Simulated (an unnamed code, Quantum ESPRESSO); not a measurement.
# Charging Na(110), 5 layers, part 2 of 5

How does the Fermi level of Na(110), 5 layers move as charge is added against a counter-electrode?

Quantum ESPRESSO 7.5; plane-wave DFT, PBE, GBRV ultrasoft pseudopotentials; geometry by the unnamed code with PAW datasets.

So far. Step 2 (Relaxation with the unnamed code):  Held were the atoms numbered 1, 2 and 3; the forces quoted are those on the free ones.

## 3. SCF with pw.x: charge -0.038 e

ESM with bc3 puts vacuum below and a metal electrode at the cell's upper end, z = c/2, which holds the counter charge and sets the zero of potential. tot_charge counts missing electrons, so a negative value adds electrons. The energies and forces that the log prints for charged cells are not used here.

Level of this step: plane-wave DFT, PBE, GBRV ultrasoft pseudopotentials (Quantum ESPRESSO 7.5).

The input, q0.in:

```
&control
  prefix = 'q0'
  outdir = './out'
  pseudo_dir = './pseudo'
  calculation = 'scf'
  tprnfor = .true.
/
&system
  ibrav = 0
  nat = 5
  ntyp = 1
  ecutwfc = 40
  ecutrho = 200
  occupations = 'smearing'
  smearing = 'mv'
  degauss = 0.02
  assume_isolated = 'esm'
  esm_bc = 'bc3'
  tot_charge = -0.038
/
&electrons
  conv_thr = 1e-08
  mixing_beta = 0.4
  electron_maxstep = 120
  mixing_mode = 'local-TF'
/
ATOMIC_SPECIES
  Na  22.9898  na_pbe_v1.5.uspp.F.UPF
CELL_PARAMETERS angstrom
  2.99106168440000 -2.11500000000000 0.00000000000000
  2.99106168440000 2.11500000000000 0.00000000000000
  0.00000000000000 0.00000000000000 26.96424673770000
ATOMIC_POSITIONS crystal
  Na  0.000000000000 0.000000000000 -0.163702037060
  Na  0.500000000000 0.500000000000 -0.052775085760
  Na  0.000000000000 0.000000000000 0.058151865540
  Na  0.500000000000 0.500000000000 0.166716836391
  Na  0.000000000000 0.000000000000 0.274960476028
K_POINTS automatic
  8 8 1 0 0 0
```

Run with:

```sh
OMP_NUM_THREADS=1 mpirun -n 4 pw.x -nk 4 -in q0.in > q0.out
```

Output:

```text
Program PWSCF v.7.5 starts
[citation notice left out]

     Parallel version (MPI & OpenMP), running on       4 processor cores
     Number of MPI processes:                 4
     Threads/MPI process:                     1

     MPI processes distributed on     1 nodes
[...]
Current dimensions of program PWSCF are:
     Max number of different atomic species (ntypx) = 10
     Max number of k-points (npk) =  40000
     Max angular momentum in pseudopotentials (lmaxx) =  4
     Message from routine setup:
     using ibrav=0 with symmetry is DISCOURAGED, use correct ibrav instead

     K-points division:     npool     =       4
     Subspace diagonalization in iterative solution of the eigenvalue problem:
     a serial algorithm will be used

     G-vector sticks info
     --------------------
     sticks:   dense  smooth     PW     G-vecs:    dense   smooth      PW
     Sum         713     571    173               109997    78475   13445

     Using Slab Decomposition

     bravais-lattice index     =            0
     lattice parameter (alat)  =       6.9226  a.u.
     unit-cell volume          =    2302.2402 (a.u.)^3
     number of atoms/cell      =            5
     number of atomic types    =            1
     number of electrons       =        45.04
     number of Kohn-Sham states=           27
     kinetic-energy cutoff     =      40.0000  Ry
     charge density cutoff     =     200.0000  Ry
     scf convergence threshold =      1.0E-08
     mixing beta               =       0.4000
     number of iterations used =            8  local-TF  mixing
     Exchange-correlation=  SLA  PW   PBX  PBC
                           (   1   4   3   4   0   0   0)

     Effective Screening Medium Method
     =================================
     Boundary Conditions: Vacuum-Slab-Metal
     total charge in unit cell        =  -0.0380
     grid points for fit at edges     =        4

     celldm(1)=   6.922610  celldm(2)=   0.000000  celldm(3)=   0.000000
     celldm(4)=   0.000000  celldm(5)=   0.000000  celldm(6)=   0.000000

     crystal axes: (cart. coord. in units of alat)
               a(1) = (   0.816497  -0.577350   0.000000 )
               a(2) = (   0.816497   0.577350   0.000000 )
               a(3) = (   0.000000   0.000000   7.360669 )

     reciprocal axes: (cart. coord. in units 2 pi/alat)
               b(1) = (  0.612372 -0.866025  0.000000 )
               b(2) = (  0.612372  0.866025 -0.000000 )
               b(3) = ( -0.000000  0.000000  0.135857 )

     PseudoPot. # 1 for Na read from file:
     ./pseudo/na_pbe_v1.5.uspp.F.UPF
     Pseudo is Ultrasoft, Zval =  9.0
     Generated by new atomic code, or converted to UPF format
     Using radial grid of  819 points,  5 beta functions with:
                l(1) =   0
                l(2) =   0
                l(3) =   1
                l(4) =   1
                l(5) =   2
     Q(r) pseudized with  8 coefficients,  rinner =    1.250   1.250   1.250
                                                       1.250   1.250

     atomic species   valence    mass     pseudopotential
     Na                9.00    22.98980     Na( 1.00)

      4 Sym. Ops. (no inversion) found

   Cartesian axes

     site n.     atom                  positions (alat units)
         1        Na     tau(   1) = (   0.0000000   0.0000000  -1.2049565  )
         2        Na     tau(   2) = (   0.8164966   0.0000000  -0.3884599  )
         3        Na     tau(   3) = (   0.0000000   0.0000000   0.4280366  )
         4        Na     tau(   4) = (   0.8164966   0.0000000   1.2271475  )
         5        Na     tau(   5) = (   0.0000000   0.0000000   2.0238931  )

     number of k points=    21  Marzari-Vanderbilt smearing, width (Ry)=  0.0200
                       cart. coord. in units 2pi/alat
        k(    1) = (   0.0000000   0.0000000   0.0000000), wk =   0.0312500
        k(    2) = (   0.0765466   0.1082532   0.0000000), wk =   0.1250000
        k(    3) = (   0.1530931   0.2165064   0.0000000), wk =   0.1250000
        k(    4) = (   0.2296397   0.3247595   0.0000000), wk =   0.1250000
        k(    5) = (  -0.3061862  -0.4330127   0.0000000), wk =   0.0625000
        k(    6) = (   0.1530931   0.0000000   0.0000000), wk =   0.0625000
        k(    7) = (   0.2296397   0.1082532   0.0000000), wk =   0.1250000
        k(    8) = (   0.3061862   0.2165064   0.0000000), wk =   0.1250000
        k(    9) = (  -0.2296397  -0.5412659   0.0000000), wk =   0.1250000
        k(   10) = (  -0.1530931  -0.4330127   0.0000000), wk =   0.1250000
[...]
k(   21) = (  -0.6123724   0.0000000   0.0000000), wk =   0.0312500

     Dense  grid:   109997 G-vectors     FFT dimensions: (  32,  32, 240)

     Smooth grid:    78475 G-vectors     FFT dimensions: (  27,  27, 216)

     Initial potential from superposition of free atoms

     starting charge      44.9685, renormalised to      45.0380

     negative rho (up, down):  4.778E-04 0.000E+00
     Starting wfcs are   25 randomized atomic wfcs +    2 random wfcs

     Self-consistent Calculation

     iteration #  1     ecut=    40.00 Ry     beta= 0.40
     Davidson diagonalization with overlap
     c_bands:  1 eigenvalues not converged
     c_bands:  1 eigenvalues not converged
     c_bands:  1 eigenvalues not converged
     c_bands:  1 eigenvalues not converged
     c_bands:  1 eigenvalues not converged
     ethr =  1.00E-02,  avg # of iterations = 18.9

     negative rho (up, down):  1.650E-03 0.000E+00

     total energy              =    -476.66736043 Ry
     estimated scf accuracy    <       2.20276514 Ry

     iteration #  2     ecut=    40.00 Ry     beta= 0.40
[...]
negative rho (up, down):  5.844E-03 0.000E+00

[...]
total energy              =    -476.58934678 Ry
     estimated scf accuracy    <       0.96433759 Ry

     iteration #  3     ecut=    40.00 Ry     beta= 0.40
[...]
negative rho (up, down):  3.513E-03 0.000E+00

[...]
total energy              =    -476.65278135 Ry
     estimated scf accuracy    <       0.05297566 Ry

     iteration #  4     ecut=    40.00 Ry     beta= 0.40
[...]
c_bands:  1 eigenvalues not converged
     c_bands:  2 eigenvalues not converged
[...]
estimated scf accuracy    <       0.02465280 Ry

     iteration #  7     ecut=    40.00 Ry     beta= 0.40
[...]
negative rho (up, down):  2.380E-03 0.000E+00

[...]
total energy              =    -476.70919441 Ry
     estimated scf accuracy    <       0.02400867 Ry

     iteration #  8     ecut=    40.00 Ry     beta= 0.40
[...]
negative rho (up, down):  3.753E-03 0.000E+00

[...]
total energy              =    -476.71487417 Ry
     estimated scf accuracy    <       0.01370866 Ry

     iteration #  9     ecut=    40.00 Ry     beta= 0.40
[...]
negative rho (up, down):  9.040E-04 0.000E+00

[...]
total energy              =    -476.70394641 Ry
     estimated scf accuracy    <       0.01650374 Ry

     iteration # 10     ecut=    40.00 Ry     beta= 0.40
[...]
negative rho (up, down):  5.933E-04 0.000E+00

[...]
total energy              =    -476.70364269 Ry
     estimated scf accuracy    <       0.02179819 Ry

     iteration # 11     ecut=    40.00 Ry     beta= 0.40
[...]
negative rho (up, down):  6.370E-06 0.000E+00

[...]
total energy              =    -476.71140373 Ry
     estimated scf accuracy    <       0.00260153 Ry

     iteration # 12     ecut=    40.00 Ry     beta= 0.40
[...]
c_bands:  1 eigenvalues not converged
     c_bands:  1 eigenvalues not converged
     c_bands:  1 eigenvalues not converged
     c_bands:  1 eigenvalues not converged
     c_bands:  1 eigenvalues not converged
     c_bands:  2 eigenvalues not converged
[...]
negative rho (up, down):  3.799E-05 0.000E+00

[...]
total energy              =    -476.71490481 Ry
     estimated scf accuracy    <       0.00539565 Ry

     iteration # 13     ecut=    40.00 Ry     beta= 0.40
[...]
c_bands:  1 eigenvalues not converged
[...]
total energy              =    -476.71375527 Ry
     estimated scf accuracy    <       0.00020444 Ry

     iteration # 14     ecut=    40.00 Ry     beta= 0.40
[...]
c_bands:  1 eigenvalues not converged
[...]
total energy              =    -476.71215395 Ry
     estimated scf accuracy    <       0.00036418 Ry

[...]
iteration # 19     ecut=    40.00 Ry     beta= 0.40
[...]
total energy              =    -476.71162849 Ry
     estimated scf accuracy    <       0.00000717 Ry

     iteration # 20     ecut=    40.00 Ry     beta= 0.40
[...]
total energy              =    -476.71149251 Ry
     estimated scf accuracy    <       0.00000137 Ry

     iteration # 21     ecut=    40.00 Ry     beta= 0.40
[...]
total energy              =    -476.71153120 Ry
     estimated scf accuracy    <       0.00000116 Ry

     iteration # 22     ecut=    40.00 Ry     beta= 0.40
[...]
total energy              =    -476.71140198 Ry
     estimated scf accuracy    <       0.00000095 Ry

     iteration # 23     ecut=    40.00 Ry     beta= 0.40
[...]
total energy              =    -476.71144408 Ry
     estimated scf accuracy    <       0.00000002 Ry

     iteration # 24     ecut=    40.00 Ry     beta= 0.40
[...]
c_bands:  1 eigenvalues not converged
     c_bands:  1 eigenvalues not converged
     c_bands:  2 eigenvalues not converged
     c_bands:  1 eigenvalues not converged
[...]
total energy              =    -476.71143569 Ry
     estimated scf accuracy    <       0.00000008 Ry

     iteration # 25     ecut=    40.00 Ry     beta= 0.40
[...]
c_bands:  1 eigenvalues not converged
[...]
total energy              =    -476.71144351 Ry
     estimated scf accuracy    <       0.00000004 Ry

     iteration # 26     ecut=    40.00 Ry     beta= 0.40
[...]
End of self-consistent calculation

          k = 0.0000 0.0000 0.0000 (  9725 PWs)   bands (ev):

   -54.1807 -54.1462 -53.9958 -53.9687 -53.9371 -26.1118 -26.0850 -26.0836
   -26.0777 -26.0515 -26.0492 -25.9174 -25.9091 -25.9032 -25.8935 -25.8827
   -25.8751 -25.8566 -25.8499 -25.8436  -4.0808  -3.7081  -3.0591  -2.1943
    -1.1902  -0.3220   0.5787

          k = 0.0765 0.1083 0.0000 (  9796 PWs)   bands (ev):

   -54.1805 -54.1461 -53.9957 -53.9685 -53.9370 -26.1114 -26.0879 -26.0843
   -26.0773 -26.0541 -26.0502 -25.9169 -25.9113 -25.9047 -25.8930 -25.8848
   -25.8768 -25.8564 -25.8517 -25.8451  -3.8780  -3.5065  -2.8592  -1.9966
    -0.9955  -0.1349   0.7732

          k = 0.1531 0.2165 0.0000 (  9809 PWs)   bands (ev):

   -54.1802 -54.1458 -53.9953 -53.9682 -53.9367 -26.1104 -26.0963 -26.0846
   -26.0763 -26.0624 -26.0507 -25.9188 -25.9157 -25.9061 -25.8927 -25.8913
   -25.8786 -25.8585 -25.8560 -25.8466  -3.2741  -2.9059  -2.2638  -1.4081
    -0.4163   0.4268   1.3437

          k = 0.2296 0.3248 0.0000 (  9809 PWs)   bands (ev):

   -54.1799 -54.1455 -53.9950 -53.9679 -53.9364 -26.1095 -26.1047 -26.0848
   -26.0753 -26.0708 -26.0509 -25.9270 -25.9147 -25.9067 -25.9002 -25.8909
   -25.8794 -25.8658 -25.8558 -25.8470  -2.2824  -1.9196  -1.2871  -0.4503
     0.4326   0.9104   1.1882

          k =-0.3062-0.4330 0.0000 (  9826 PWs)   bands (ev):

   -54.1798 -54.1453 -53.9949 -53.9678 -53.9362 -26.1091 -26.1082 -26.0849
   -26.0749 -26.0744 -26.0510 -25.9304 -25.9143 -25.9068 -25.9036 -25.8906
   -25.8796 -25.8688 -25.8558 -25.8471  -0.9341  -0.9196  -0.6003  -0.5579
    -0.1278   0.2928   0.9522

          k = 0.1531 0.0000 0.0000 (  9799 PWs)   bands (ev):

   -54.1804 -54.1460 -53.9956 -53.9684 -53.9369 -26.1112 -26.0878 -26.0867
   -26.0771 -26.0534 -26.0532 -25.9166 -25.9109 -25.9074 -25.8928 -25.8845
   -25.8794 -25.8562 -25.8516 -25.8477  -3.8105  -3.4394  -2.7927  -1.9308
    -0.9305  -0.0723   0.8393

[...]
the Fermi energy is    -0.9349 ev

!    total energy              =    -476.71145219 Ry
     estimated scf accuracy    <          7.9E-09 Ry
     smearing contrib. (-TS)   =      -0.00008400 Ry
     internal energy E=F+TS    =    -476.71136819 Ry

     The total energy is F=E-TS. E is the sum of the following terms:
     one-electron contribution =  -20740.56239510 Ry
     hartree contribution      =   10367.85067657 Ry
     xc contribution           =     -71.51838610 Ry
     ewald contribution        =    9967.51873643 Ry

     convergence has been achieved in  26 iterations

     Forces acting on atoms (cartesian axes, Ry/au):

     atom    1 type  1   force =     0.00000000    0.00000000    0.00076867
     atom    2 type  1   force =     0.00000000    0.00000000   -0.00021636
     atom    3 type  1   force =     0.00000000    0.00000000   -0.00098274
     atom    4 type  1   force =     0.00000000    0.00000000   -0.00006557
     atom    5 type  1   force =     0.00000000    0.00000000    0.00050090

     Total force =     0.001363     Total SCF correction =     0.000352
     SCF correction compared to forces is large: reduce conv_thr to get better values

[...]
=------------------------------------------------------------------------------=
   JOB DONE.
=------------------------------------------------------------------------------=
[...]
```

This step gave:

```
Fermi energy                                                   : -0.9349 eV
slope of the potential below                                   : -0.003497 eV/Å
vacuum line at the lower end of the cell, over the Fermi level : 2.861 eV
slope of the potential above                                   : -0.5368 eV/Å
vacuum line at the upper end of the cell, over the Fermi level : 0.9374 eV
```

The potential energy, planar mean oscillates, so the rows of the table below give means over windows of 2.92 Å about each position, cut where the curve ends. Its maxima inside the range that stand out by 2 % of the span (Å: eV): -4.4: 23.5, -2.9: 1.83, -1.5: 23.5, 0.1: 1.85, 1.6: 23.7, 3.0: 1.77, 4.5: 23.7, 6.0: 1.72, 7.4: 23.6, 9.9: 2.51. Its minima: -5.2: 0.233, -3.6: 0.607, -2.2: 0.534, -0.7: 0.591, 0.8: 0.538, 2.4: 0.527, 3.7: 0.519, 5.3: 0.462, 6.6: 0.519, 8.2: 0.242.

Electrostatic potential energy of an electron; zero at the Fermi level. The potential energy, planar mean by z; means over each step:

| z (Å) | potential energy, planar mean (eV) |
| --- | --- |
| -12.02 | 2.86 |
| -9.10 | 2.84 |
| -6.18 | 2.86 |
| -3.26 | 6.98 |
| -0.34 | 7.10 |
| 2.58 | 7.31 |
| 5.50 | 7.32 |
| 8.42 | 7.27 |
| 11.34 | 2.01 |

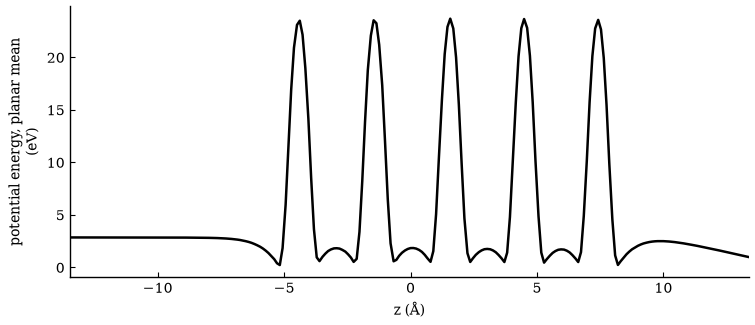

Potential energy, planar mean against z.

The run needed 26 iterations to bring the estimated error under 1e-08 Ry.

Inside the slab this potential holds the local part of the pseudopotentials, which can be repulsive at the nuclei; only its value in the vacuum has a meaning of its own.

Gauss's law asks for a slope of 180.95 q/A = -0.543 eV/Å in the gap; the run gives -0.537.

## 4. SCF with pw.x: charge -0.019 e

The charge is stepped; where the run before has converged, its density is the start.

q1.in, as its differences from the input of step 3:

```diff
@@ -1,3 +1,3 @@
 &control
-  prefix = 'q0'
+  prefix = 'q1'
   outdir = './out'
@@ -18,3 +18,3 @@
   esm_bc = 'bc3'
-  tot_charge = -0.038
+  tot_charge = -0.019
 /
@@ -25,2 +25,3 @@
   mixing_mode = 'local-TF'
+  startingpot = 'file'
 /
```

Run with:

```sh
cp -r out/q0.save out/q1.save
OMP_NUM_THREADS=1 mpirun -n 4 pw.x -nk 4 -in q1.in > q1.out
```

Output:

```text
[banner, memory and clock lines left out]
Program PWSCF v.7.5 starts
[...]
Message from routine setup:
[...]
number of electrons       =        45.02
     number of Kohn-Sham states=           27
     kinetic-energy cutoff     =      40.0000  Ry
     charge density cutoff     =     200.0000  Ry
[...]
number of k points=    21  Marzari-Vanderbilt smearing, width (Ry)=  0.0200
[...]
Dense  grid:   109997 G-vectors     FFT dimensions: (  32,  32, 240)
[...]
The initial density is read from file :
[...]
Starting wfcs are   25 randomized atomic wfcs +    2 random wfcs
[...]
negative rho (up, down):  2.059E-04 0.000E+00
[...]
estimated scf accuracy    <       1.00563817 Ry
[...]
negative rho (up, down):  2.172E-04 0.000E+00
[...]
estimated scf accuracy    <       0.30357226 Ry
[...]
estimated scf accuracy    <       0.02339699 Ry
[...]
estimated scf accuracy    <       0.00673796 Ry
[...]
estimated scf accuracy    <       0.00218532 Ry
[...]
estimated scf accuracy    <       0.00386261 Ry
[...]
estimated scf accuracy    <       0.00285309 Ry
[...]
estimated scf accuracy    <       0.00186185 Ry
[...]
estimated scf accuracy    <       0.00037632 Ry
[...]
estimated scf accuracy    <       0.00042843 Ry
[...]
estimated scf accuracy    <       0.00004457 Ry
[...]
estimated scf accuracy    <       0.00001910 Ry
[...]
estimated scf accuracy    <       0.00000478 Ry
[...]
estimated scf accuracy    <       0.00000283 Ry
[...]
estimated scf accuracy    <       0.00000132 Ry
[...]
estimated scf accuracy    <       0.00000049 Ry
[...]
estimated scf accuracy    <       0.00000042 Ry
[...]
estimated scf accuracy    <       0.00000018 Ry
[...]
estimated scf accuracy    <       0.00000001 Ry
[...]
estimated scf accuracy    <       0.00000001 Ry
[...]
the Fermi energy is    -1.8236 ev
!    total energy              =    -476.70745595 Ry
     estimated scf accuracy    <          4.5E-09 Ry
     smearing contrib. (-TS)   =      -0.00010751 Ry
     internal energy E=F+TS    =    -476.70734844 Ry
[...]
one-electron contribution =  -20737.59163907 Ry
     hartree contribution      =   10364.88020898 Ry
     xc contribution           =     -71.51465479 Ry
     ewald contribution        =    9967.51873643 Ry
     convergence has been achieved in  21 iterations
[...]
Total force =     0.001363     Total SCF correction =     0.000225
[...]
```

Numbers from this step:

```
Fermi energy                                                   : -1.824 eV
vacuum line at the lower end of the cell, over the Fermi level : 2.834 eV
slope of the potential above                                   : -0.2688 eV/Å
vacuum line at the upper end of the cell, over the Fermi level : 1.825 eV
```

The electrode's potential over the Fermi level goes from 0.937 to 1.825 eV, the far face's from 2.861 to 2.834 eV.

(Part 2 of 5 ends here.)

[Logs are printed without paths, hosts, clocks, repeated set-up lines and the standing remarks that a program may print on its own settings, such as how far it seeks lower states.]

[Hosts, paths, dates, database ids (printed as entryN), source tags and the programs' standing remarks are cut or masked in the printed files.]

[Maps of the electrostatic potential energy from the unnamed code leave out the sawtooth potential of an applied field or a dipole correction, so their vacuum need not be flat; planar profiles and work functions include it.]
